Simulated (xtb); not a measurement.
Geometry relaxation of CH5BOSi (part 1 of 3)

The run: geometry relaxation of CH5BOSi. Method and program: GFN1-xTB (xtb 6.7.1).

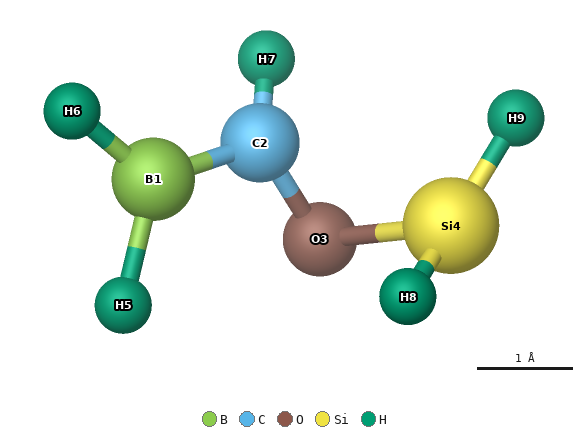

*The starting structure (ball-and-stick view, seen at a tilt; atoms are numbered from 1 in the order of the input).*

Bond lengths as drawn: B–C 1.41 Å, B–H 1.21 to 1.37 Å, C–H 1.00 Å, C–O 1.35 Å, H–Si 1.17 to 1.35 Å and O–Si 1.91 Å.

**Input (mol.json)**
```
{"schema_name": "qcschema_molecule", "schema_version": 2, "symbols": ["B", "C", "O", "Si", "H", "H", "H", "H", "H"], "geometry": [-1.40632662, 2.35516189, 0.36728528, 0.93562419, 1.10860027, 0.06553192, 1.16413176, -0.21297024, -2.09795316, 0.72053556, -3.22442079, -0.15960438, -3.25524978, 2.04414132, -1.41370789, -1.95082475, 3.96144421, 1.9061554, 2.54464662, 1.77402953, 0.77689098, -1.48921757, -3.33885882, -0.3034012, 2.89605064, -3.55003383, 1.15063345], "molecular_charge": 0, "molecular_multiplicity": 1}
```

Run on 1 thread of Intel Xeon (Granite Rapids), 128 GiB of memory available, shared host.

Launched with:
```bash
xtb mol.json --gfn 1 --opt loose --parallel 1 > run.log 2> xtb.err
```

**Log**
```
* xtb version 6.7.1
   ID    Z sym.   atoms
    1    5 B      1
    2    6 C      2
    3    8 O      3
    4   14 Si     4
    5    1 H      5-9

           -------------------------------------------------
          |                Calculation Setup                |
           -------------------------------------------------

          program call               : xtb mol.json --gfn 1 --opt loose --parallel 1
          coordinate file            : mol.json
          omp threads                :                     1

           -------------------------------------------------
          |                 G F N 1 - x T B                 |
           -------------------------------------------------

      * Hamiltonian:
        H0-scaling (s, p, d)           1.850000    2.250000    2.000000
        zeta-weighting                 0.000000
      * Dispersion:
        s8                             2.400000
        a1                             0.630000
        a2                             5.000000
        s9                             0.000000
      * Repulsion:
        kExp                           1.500000
        rExp                           1.000000
      * Coulomb:
        alpha                          2.000000
        third order                    atomic
        anisotropic                    false
      * Halogen bond correction:
        rad-scale                      1.300000
        damping                        0.440000

          ...................................................
          :                      SETUP                      :
          :.................................................:
          :  # basis functions                  32          :
          :  # atomic orbitals                  31          :
          :  # shells                           19          :
          :  # electrons                        22          :
          :  # halogen bonds                     0          :
          :  max. iterations                   250          :
          :  Hamiltonian                  GFN1-xTB          :
          :  restarted?                      false          :
          :  GBSA solvation                  false          :
          :  PC potential                    false          :
          :  electronic temp.          300.0000000     K    :
          :  accuracy                    1.0000000          :
          :  -> integral cutoff          0.2500000E+02      :
          :  -> integral neglect         0.1000000E-07      :
          :  -> SCF convergence          0.1000000E-05 Eh   :
          :  -> wf. convergence          0.2000000E-04 e    :
          :  Broyden damping             0.4000000          :
          :  net charge                          0          :
          :  unpaired electrons                  0          :
          ...................................................

 iter      E             dE          RMSdq      gap      omega  full diag
   1    -12.6729955 -0.126730E+02  0.840E+00    2.26       0.0  T
   2    -12.7379733 -0.649778E-01  0.432E+00    1.00       1.0  T
   3    -12.6859144  0.520588E-01  0.388E+00    2.65       1.0  T
   4    -12.7814750 -0.955606E-01  0.911E-01    1.55       1.0  T
   5    -12.7855280 -0.405292E-02  0.160E-01    1.40       1.0  T
   6    -12.7856245 -0.964950E-04  0.237E-02    1.39       1.4  T
   7    -12.7856273 -0.283183E-05  0.618E-03    1.38       5.4  T
   8    -12.7856274 -0.133115E-06  0.182E-03    1.38      18.3  T
   9    -12.7856275 -0.307754E-07  0.626E-04    1.38      53.3  T
  10    -12.7856275  0.175149E-11  0.264E-04    1.38     126.2  T
  11    -12.7856275 -0.476605E-09  0.639E-05    1.38     521.4  T
  12    -12.7856275 -0.430642E-10  0.110E-05    1.38    3020.1  T

   *** convergence criteria satisfied after 12 iterations ***

         #    Occupation            Energy/Eh            Energy/eV
      -------------------------------------------------------------
         1        2.0000           -0.7628234             -20.7575
       ...           ...                  ...                  ...
         5        2.0000           -0.5413398             -14.7306
         6        2.0000           -0.5399246             -14.6921
         7        2.0000           -0.5263098             -14.3216
         8        2.0000           -0.4794744             -13.0472
         9        2.0000           -0.4158418             -11.3156
        10        2.0000           -0.3998024             -10.8792
        11        2.0000           -0.3665357              -9.9739 (HOMO)
        12                         -0.3156765              -8.5900 (LUMO)
        13                         -0.2631856              -7.1616
        14                         -0.2299113              -6.2562
        15                         -0.1865660              -5.0767
        16                         -0.1463813              -3.9832
       ...                                ...                  ...
        31                          3.4581751              94.1017
      -------------------------------------------------------------
                  HL-Gap            0.0508592 Eh            1.3839 eV
             Fermi-level           -0.3411061 Eh           -9.2820 eV

 SCC (total)                   0 d,  0 h,  0 min,  0.005 sec
 SCC setup                      ...        0 min,  0.000 sec (  1.208%)
 Dispersion                     ...        0 min,  0.000 sec (  0.579%)
 classical contributions        ...        0 min,  0.000 sec (  0.243%)
 integral evaluation            ...        0 min,  0.001 sec ( 24.178%)
 iterations                     ...        0 min,  0.002 sec ( 31.296%)
 molecular gradient             ...        0 min,  0.002 sec ( 40.229%)
 printout                       ...        0 min,  0.000 sec (  2.142%)

         :::::::::::::::::::::::::::::::::::::::::::::::::::::
         ::                     SUMMARY                     ::
         :::::::::::::::::::::::::::::::::::::::::::::::::::::
         :: total energy             -12.591671971530 Eh    ::
         :: gradient norm              0.392592968479 Eh/a0 ::
         :: HOMO-LUMO gap              1.383948514788 eV    ::
         ::.................................................::
         :: SCC energy               -12.785627460881 Eh    ::
         :: -> electrostatic           0.051954181715 Eh    ::
         :: repulsion energy           0.196513162016 Eh    ::
         :: dispersion energy         -0.002557672665 Eh    ::
         :: halogen bond corr.         0.000000000000 Eh    ::
         :: add. restraining           0.000000000000 Eh    ::
         :: total charge              -0.000000000000 e     ::
         :::::::::::::::::::::::::::::::::::::::::::::::::::::

      -----------------------------------------------------------
     |                   =====================                   |
     |                        A N C O P T                        |
     |                   =====================                   |
     |               Approximate Normal Coordinate               |
     |                Rational Function Optimizer                |
      -----------------------------------------------------------
      -----------------------------------------------------------
     |                   =====================                   |
     |                        A N C O P T                        |
     |                   =====================                   |
     |               Approximate Normal Coordinate               |
     |                Rational Function Optimizer                |
      -----------------------------------------------------------

          ...................................................
          :                      SETUP                      :
          :.................................................:
          :   optimization level             loose          :
          :   max. optcycles                   200          :
          :   ANC micro-cycles                  20          :
          :   degrees of freedom                21          :
          :.................................................:
          :   RF solver                   davidson          :
          :   write xtbopt.log                true          :
          :   linear?                        false          :
          :   energy convergence         0.5000000E-04 Eh   :
          :   grad. convergence          0.4000000E-02 Eh/α :
          :   maxmium RF displ.          1.0000000          :
          :   Hlow (freq-cutoff)         0.1000000E-01      :
          :   Hmax (freq-cutoff)         5.0000000          :
          :   S6 in model hess.         20.0000000          :
          ...................................................

generating ANC from exact Hessian ...
Using Lindh-Hessian (1995)
 Shifting diagonal of input Hessian by    7.8429309247084987E-003
 Lowest  eigenvalues of input Hessian
    0.000000    0.000000    0.000000    0.000000    0.000000    0.000000
    0.010000    0.012359    0.012866    0.021994    0.027297    0.036566
    0.052576    0.060567    0.077393    0.149893    0.173266    0.179230
 Highest eigenvalues
    0.616251    0.764537    0.816487    1.608088    1.695801    1.729883

........................................................................
.............................. CYCLE    1 ..............................
........................................................................

 iter      E             dE          RMSdq      gap      omega  full diag
   1    -12.7856275 -0.127856E+02  0.210E-06    1.38       0.0  T
   2    -12.7856275  0.230926E-13  0.249E-06    1.38   13374.7  T
   3    -12.7856275 -0.888178E-13  0.178E-07    1.38  100000.0  T
     SCC iter.                  ...        0 min,  0.001 sec
     gradient                   ...        0 min,  0.002 sec
 * total energy  :   -12.5916720 Eh     change       -0.9130474E-12 Eh
   gradient norm :     0.3925928 Eh/α   predicted     0.0000000E+00 (-100.00%)
   displ. norm   :     0.4288386 α      lambda       -0.1406346E+00
   maximum displ.:     0.2227532 α      in ANC's #17, #9, #11, ...

........................................................................
.............................. CYCLE    2 ..............................
........................................................................

 iter      E             dE          RMSdq      gap      omega  full diag
   1    -12.8117638 -0.128118E+02  0.482E-01    2.25       0.0  T
   2    -12.8129130 -0.114925E-02  0.301E-01    2.44       1.0  T
   3    -12.8132679 -0.354928E-03  0.126E-01    2.33       1.0  T
   4    -12.8134160 -0.148108E-03  0.443E-02    2.40       1.0  T
   5    -12.8134250 -0.895654E-05  0.123E-02    2.38       2.7  T
   6    -12.8134256 -0.599572E-06  0.312E-03    2.39      10.7  T
   7    -12.8134256 -0.265271E-07  0.626E-04    2.39      53.3  T
   8    -12.8134256 -0.162737E-08  0.655E-05    2.39     508.8  T
   9    -12.8134256 -0.102460E-10  0.119E-05    2.39    2801.0  T
     SCC iter.                  ...        0 min,  0.001 sec
     gradient                   ...        0 min,  0.002 sec
 * total energy  :   -12.6923440 Eh     change       -0.1006721E+00 Eh
   gradient norm :     0.1743725 Eh/α   predicted    -0.8324879E-01 ( -17.31%)
   displ. norm   :     0.5874289 α      lambda       -0.8720277E-01
   maximum displ.:     0.2959612 α      in ANC's #9, #17, #11, ...

........................................................................
.............................. CYCLE    3 ..............................
........................................................................

 iter      E             dE          RMSdq      gap      omega  full diag
   1    -12.8475371 -0.128475E+02  0.866E-01    4.18       0.0  T
   2    -12.8542050 -0.666789E-02  0.469E-01    4.29       1.0  T
   3    -12.8567261 -0.252115E-02  0.149E-01    4.19       1.0  T
   4    -12.8568006 -0.744580E-04  0.423E-02    4.18       1.0  T
   5    -12.8568034 -0.283771E-05  0.111E-02    4.18       3.0  T
   6    -12.8568036 -0.106028E-06  0.434E-03    4.18       7.7  T
   7    -12.8568036 -0.723017E-07  0.101E-03    4.18      32.9  T
   8    -12.8568036 -0.204403E-08  0.263E-04    4.18     126.8  T
   9    -12.8568036 -0.179014E-09  0.359E-05    4.18     927.3  T
  10    -12.8568036 -0.115694E-10  0.110E-05    4.18    3017.8  T
     SCC iter.                  ...        0 min,  0.001 sec
     gradient                   ...        0 min,  0.002 sec
 * total energy  :   -12.7403082 Eh     change       -0.4796418E-01 Eh
   gradient norm :     0.0552491 Eh/α   predicted    -0.5864704E-01 (  22.27%)
   displ. norm   :     0.2864890 α      lambda       -0.6057051E-02
   maximum displ.:     0.1357848 α      in ANC's #8, #5, #2, ...

........................................................................
.............................. CYCLE    4 ..............................
........................................................................
```

Cost: the xtb run behind this (9 atoms in its input) needed 0.096 s of wall time on one thread of Intel Xeon 6975P-C (Granite Rapids). The machine was shared with other jobs.
